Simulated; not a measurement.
# ZnBi3: a trial structure relaxed

Aim: relax ZnBi3 from this start, A15 type (Pm-3n, No. 223), and see where it ends.

Program: an electronic-structure code. Level of theory: DFT PBE, scalar-relativistic, plane waves, PAW. These are calculated values, not measurements.

### Step 1. The system as given

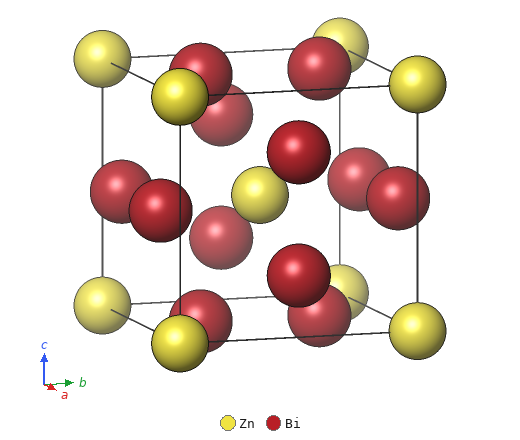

Start, viewed slightly off an axis; zinc yellow, bismuth red. Atoms on the faces are drawn again on the opposite ones.

As a file:

```cif
data_structure
_symmetry_space_group_name_H-M 'P 1'
_symmetry_Int_Tables_number 1
_cell_length_a 6.1861
_cell_length_b 6.1861
_cell_length_c 6.1861
_cell_angle_alpha 90.000
_cell_angle_beta 90.000
_cell_angle_gamma 90.000
_cell_volume 236.73
loop_
_atom_site_label
_atom_site_type_symbol
_atom_site_fract_x
_atom_site_fract_y
_atom_site_fract_z
_atom_site_occupancy
Zn1 Zn 0.00000 0.00000 0.00000 1
Zn2 Zn 0.50000 0.50000 0.50000 1
Bi1 Bi 0.00000 0.50000 0.25000 1
Bi2 Bi 0.00000 0.50000 0.75000 1
Bi3 Bi 0.25000 0.00000 0.50000 1
Bi4 Bi 0.75000 0.00000 0.50000 1
Bi5 Bi 0.50000 0.75000 0.00000 1
Bi6 Bi 0.50000 0.25000 0.00000 1
```

### Step 2. Quick check of gap, pressure and forces

input.yaml

```yaml
crystal:
  lattice:
    - [6.1860930273, 0.0, 0.0]
    - [0.0, 6.1860930273, 0.0]
    - [0.0, 0.0, 6.1860930273]
  atoms:
    - { symbol: Zn, position: [0.0, 0.0, 0.0] }
    - { symbol: Zn, position: [0.5, 0.5, 0.5] }
    - { symbol: Bi, position: [0.0, 0.5, 0.25] }
    - { symbol: Bi, position: [0.0, 0.5, 0.75] }
    - { symbol: Bi, position: [0.25, 0.0, 0.5] }
    - { symbol: Bi, position: [0.75, 0.0, 0.5] }
    - { symbol: Bi, position: [0.5, 0.75, 0.0] }
    - { symbol: Bi, position: [0.5, 0.25, 0.0] }
basis:
  ecutwfc: 420
kpoints:
  mp_grid: { grid: [4, 4, 4] }
hamiltonian:
  xc: pbe
scf:
  occupations: { method: gaussian, width: 0.1 }
  lower_state_search: "off"
output:
  forces: true
  stress: true
  eigenvalues: true
```

The run is started by

```sh
$ dft run input.yaml --threads 1 --pin off --max-ram 2560MiB --backend cpu --events-out ev --progress --plain --runs-dir out
```

Standard output (excerpt; [...] marks lines left out):

```text
[...]
SCF converged after 7 iterations
Free energy (F): -81014.680504 eV
[...]
E sigma→0 (E₀):  -81014.674609 eV
Entropy (-TS):   -0.011790 eV (-1.474 meV/atom)
Fermi energy:    10.206222 eV
[...]
--- Forces (eV/Å), atoms counted from 1 ---
  atom   1  Zn     0.00000000    -0.00000000    -0.00000000
  atom   2  Zn     0.00000000     0.00000000    -0.00000000
  atom   3  Bi    -0.00000000     0.00000000    -0.00000000
  atom   4  Bi    -0.00000000     0.00000000    -0.00000000
  atom   5  Bi     0.00000000     0.00000000     0.00000000
  atom   6  Bi     0.00000000    -0.00000000    -0.00000000
  atom   7  Bi    -0.00000000    -0.00000000    -0.00000000
  atom   8  Bi     0.00000000     0.00000000     0.00000000
[...]
--- Stress (GPa, compression-positive) ---
       -0.032875       0.000000       0.000000
        0.000000      -0.032875       0.000000
        0.000000       0.000000      -0.032875
  P = ⅓ Tr σ = -0.0329 GPa (-0.329 kbar)
--- Band table (eV; the first three rows and the last of 10) ---
[...]
```

Wall time 11 s (1 thread of Arm Neoverse V1, shared host); peak memory 0.51 GiB.

The probe gives pressure 0.0 GPa, largest force 0.00 eV/Å, gap on this mesh none (metal). The gap decides the next run's mesh: 6×6×6 points.

### Step 3. Relaxing cell and atoms

input.yaml: that of step 2 with these lines changed.

```diff
@@ -17,3 +17,3 @@
 kpoints:
-  mp_grid: { grid: [4, 4, 4] }
+  mp_grid: { grid: [6, 6, 6] }
 hamiltonian:
@@ -22,3 +22,2 @@
   occupations: { method: gaussian, width: 0.1 }
-  lower_state_search: "off"
 output:
@@ -27 +26,6 @@
   eigenvalues: true
+relax:
+  adjacent_minimum: "off"
+  f_tol: 0.01
+  max_steps: 80
+  cell: { stress_tol: 0.05 }
```

The run is started by

```sh
$ dft run input.yaml --threads 1 --pin off --max-ram 2560MiB --backend cpu --events-out ev --progress --plain --runs-dir out
```

Standard output (excerpt; [...] marks lines left out):

```text
Warning: RAYON_NUM_THREADS=1 ignored (pool sized by the plan → 1); use --threads N
[...]
Pseudopotentials: kind: paw
Pseudopotential: Zn, paw, valence charge 12, recommended cutoff 420 eV (normal), Zn.paw
Pseudopotential: Bi, paw, valence charge 15, recommended cutoff 420 eV (normal), Bi.paw
Functional definition: PBE
[...]
Crystal: 8 atoms, lattice volume = 236.728 Å³
Basis set: ecut = 420 eV, 4625 PW (Γ), exchange–correlation on 90×90×90 points (8 copies of the dense FFT grid, shifted against one another)
Bands: 69, of which v1, the nominal top of the filled ones, is band 57 counted from 1 (56 counted from 0)
Symmetry: 48 space group operations
Space group: Pm-3n (ITA 223), of the structure as read, at distance tolerance 6.2e-5 Å
k-points: 20 of 216
[...]
SCF iter   1: F=—  HF=-81014.721002 eV  |F-HF|=—  |Δ(HF+E_count)|=         —  Δρ=1.72e-3  dr2=9.02e-3  ethr=1.77e-3  ⟨swp⟩=8.2  Hψ=5966  notcnv=0  defer=5
[...]
  F+E_penalty+E_count = -81014.71885544 eV   max|allowed force component| = 6.523e-17 eV/Å   (the final SCF, on the basis selected at the relaxed cell)
  cell:  # Å, volume = 235.6640 Å³
    - [6.176812263281604, 2.2519337110152834e-34, -1.2839532962581572e-34]
    - [2.2519337110152834e-34, 6.176812263281604, 0.0]
    - [-1.2839532962581572e-34, 0.0, 6.176812263281604]
  atoms:
    - { symbol: Zn, position: [-2.464713240777167e-35, 4.155149789139144e-37, 1.6863827436896407e-35] }
    - { symbol: Zn, position: [0.5000000000000001, 0.5000000000000001, 0.5000000000000001] }
    - { symbol: Bi, position: [1.2323566203885834e-35, 0.5000000000000001, 0.25000000000000006] }
    - { symbol: Bi, position: [2.789017614563636e-35, 0.5000000000000001, 0.75] }
    - { symbol: Bi, position: [0.25000000000000006, 3.641330046921201e-35, 0.5000000000000001] }
    - { symbol: Bi, position: [0.75, -6.736409914245816e-35, 0.5000000000000001] }
    - { symbol: Bi, position: [0.5000000000000001, 0.75, 8.431913718448202e-36] }
    - { symbol: Bi, position: [0.5000000000000001, 0.25000000000000006, 8.431913718448202e-36] }
```

Wall time 98 s (1 thread of Arm Neoverse V1, shared host); peak memory 0.6 GiB.

Step by step:

| step | energy from step 1 (eV/cell) | largest force component (eV/Å) | pressure (GPa) | volume (Å³) |
| --- | --- | --- | --- | --- |
| 1 | 0.0000 | 0.0000 | -0.21 | 236.73 |
| 2 | -0.0010 | 0.0000 | 0.07 | 235.33 |
| 3 | -0.0010 | 0.0000 | 0.00 | 235.66 |
| 4 | -0.0007 | 0.0000 | 0.00 | 235.66 |

Step 1 is the start. Step 4 repeats the geometry before it on a plane-wave basis chosen anew for that cell, so its energy need not be comparable with the rows above.

|  | before | after | change |
| --- | --- | --- | --- |
| a (Å) | 6.186 | 6.177 | -0.2 % |
| b (Å) | 6.186 | 6.177 | -0.2 % |
| c (Å) | 6.186 | 6.177 | -0.2 % |
| volume (Å³/atom) | 29.59 | 29.46 | -0.4 % |
| shortest distance (Å) | 3.093 | 3.088 | -0.2 % |
| space group (0.01 Å) | Pm-3n | Pm-3n | same |

The run keeps the 48 symmetry operations of the start, so it could not have lowered the symmetry.

### Step 4. Variant: basis.precision f64, eigensolver.kind davidson

input.yaml: that of step 3 with these lines changed.

```diff
@@ -2,5 +2,5 @@
   lattice:
-    - [6.1860930273, 0.0, 0.0]
-    - [0.0, 6.1860930273, 0.0]
-    - [0.0, 0.0, 6.1860930273]
+    - [6.1768122633, 0.0, 0.0]
+    - [0.0, 6.1768122633, 0.0]
+    - [0.0, 0.0, 6.1768122633]
   atoms:
@@ -16,2 +16,3 @@
   ecutwfc: 420
+  precision: f64
 kpoints:
@@ -22,10 +23,6 @@
   occupations: { method: gaussian, width: 0.1 }
+  eigensolver: { kind: davidson }
 output:
   forces: true
+  eigenvalues: true
   stress: true
-  eigenvalues: true
-relax:
-  adjacent_minimum: "off"
-  f_tol: 0.01
-  max_steps: 80
-  cell: { stress_tol: 0.05 }
```

The run is started by

```sh
$ dft run input.yaml --threads 1 --pin off --max-ram 2560MiB --backend cpu --events-out ev --progress --plain --runs-dir out
```

Standard output (excerpt; [...] marks lines left out):

```text
Warning: RAYON_NUM_THREADS=1 ignored (pool sized by the plan → 1); use --threads N
[...]
Pseudopotentials: kind: paw
Pseudopotential: Zn, paw, valence charge 12, recommended cutoff 420 eV (normal), Zn.paw
Pseudopotential: Bi, paw, valence charge 15, recommended cutoff 420 eV (normal), Bi.paw
Functional definition: PBE
[...]
Crystal: 8 atoms, lattice volume = 235.664 Å³
Basis set: ecut = 420 eV, 4625 PW (Γ), exchange–correlation on 90×90×90 points (8 copies of the dense FFT grid, shifted against one another)
Bands: 69, of which v1, the nominal top of the filled ones, is band 57 counted from 1 (56 counted from 0)
Symmetry: 48 space group operations
Space group: Pm-3n (ITA 223), of the structure as read, at distance tolerance 6.2e-5 Å
k-points: 20 of 216
[...]
SCF iter   1: F=—  HF=-81014.715567 eV  |F-HF|=—  |Δ(HF+E_count)|=         —  Δρ=1.69e-3  dr2=8.78e-3  ethr=1.77e-3  ⟨swp⟩=10.7  Hψ=5769  notcnv=0
[...]
SCF converged after 7 iterations
Free energy (F): -81014.718855 eV
[...]
E sigma→0 (E₀):  -81014.704208 eV
Entropy (-TS):   -0.029295 eV (-3.662 meV/atom)
Fermi energy:    10.461324 eV
[...]
--- Forces (eV/Å), atoms counted from 1 ---
  atom   1  Zn     0.00000000     0.00000000     0.00000000
  atom   2  Zn     0.00000000    -0.00000000    -0.00000000
  atom   3  Bi    -0.00000000    -0.00000000    -0.00000000
  atom   4  Bi     0.00000000    -0.00000000    -0.00000000
  atom   5  Bi     0.00000000     0.00000000     0.00000000
  atom   6  Bi     0.00000000    -0.00000000     0.00000000
  atom   7  Bi    -0.00000000    -0.00000000     0.00000000
  atom   8  Bi     0.00000000     0.00000000     0.00000000
[...]
--- Stress (GPa, compression-positive) ---
       -0.000637       0.000000       0.000000
       -0.000000      -0.000637       0.000000
        0.000000       0.000000      -0.000637
  P = ⅓ Tr σ = -0.0006 GPa (-0.006 kbar)
--- Band table (eV; the first three rows and the last of 20) ---
[...]
```

Wall time 39 s (1 thread of Arm Neoverse V1, shared host); peak memory 0.56 GiB.

```tsv
run	ending	energy change	pressure (GPa)	gap (eV)	force (eV/Å)	cycles	time
step 3	converged	0	0.0	0.00	0.00	-	98 s
variant	converged	0.0 meV/atom	0.0	0.00	0.00	7	39 s
```

With the changed arithmetic precision and solver the energy agrees within 0.5 meV/atom.

### Step 5. Reference for the rattle test

input.yaml

```yaml
crystal:
  lattice:
    - [6.1768122633, 0.0, 0.0]
    - [0.0, 6.1768122633, 0.0]
    - [0.0, 0.0, 6.1768122633]
  atoms:
    - { symbol: Zn, position: [1.0, 0.0, 0.0] }
    - { symbol: Zn, position: [0.5, 0.5, 0.5] }
    - { symbol: Bi, position: [0.0, 0.5, 0.25] }
    - { symbol: Bi, position: [0.0, 0.5, 0.75] }
    - { symbol: Bi, position: [0.25, 0.0, 0.5] }
    - { symbol: Bi, position: [0.75, 0.0, 0.5] }
    - { symbol: Bi, position: [0.5, 0.75, 0.0] }
    - { symbol: Bi, position: [0.5, 0.25, 0.0] }
basis:
  ecutwfc: 420
kpoints:
  mp_grid: { grid: [4, 4, 4] }
hamiltonian:
  xc: pbe
scf:
  occupations: { method: gaussian, width: 0.1 }
output:
  forces: true
  stress: true
  eigenvalues: true
```

The run is started by

```sh
$ dft run input.yaml --threads 1 --pin off --max-ram 2560MiB --backend cpu --events-out ev --progress --plain --runs-dir out
```

Standard output (excerpt; [...] marks lines left out):

```text
[...]
SCF converged after 7 iterations
Free energy (F): -81014.679939 eV
[...]
E sigma→0 (E₀):  -81014.673913 eV
Entropy (-TS):   -0.012052 eV (-1.507 meV/atom)
Fermi energy:    10.275179 eV
[...]
--- Forces (eV/Å), atoms counted from 1 ---
  atom   1  Zn     0.00000000    -0.00000000    -0.00000000
  atom   2  Zn     0.00000000    -0.00000000    -0.00000000
  atom   3  Bi    -0.00000000     0.00000000     0.00000000
  atom   4  Bi    -0.00000000     0.00000000    -0.00000000
  atom   5  Bi    -0.00000000     0.00000000     0.00000000
  atom   6  Bi     0.00000000    -0.00000000     0.00000000
  atom   7  Bi    -0.00000000     0.00000000     0.00000000
  atom   8  Bi     0.00000000    -0.00000000     0.00000000
[...]
--- Stress (GPa, compression-positive) ---
        0.183014      -0.000000       0.000000
       -0.000000       0.183014       0.000000
        0.000000      -0.000000       0.183014
  P = ⅓ Tr σ = 0.1830 GPa (1.830 kbar)
--- Band table (eV; the first three rows and the last of 10) ---
[...]
```

Wall time 11 s (1 thread of Arm Neoverse V1, shared host); peak memory 0.51 GiB.

(Continued in part 2 of 2.)
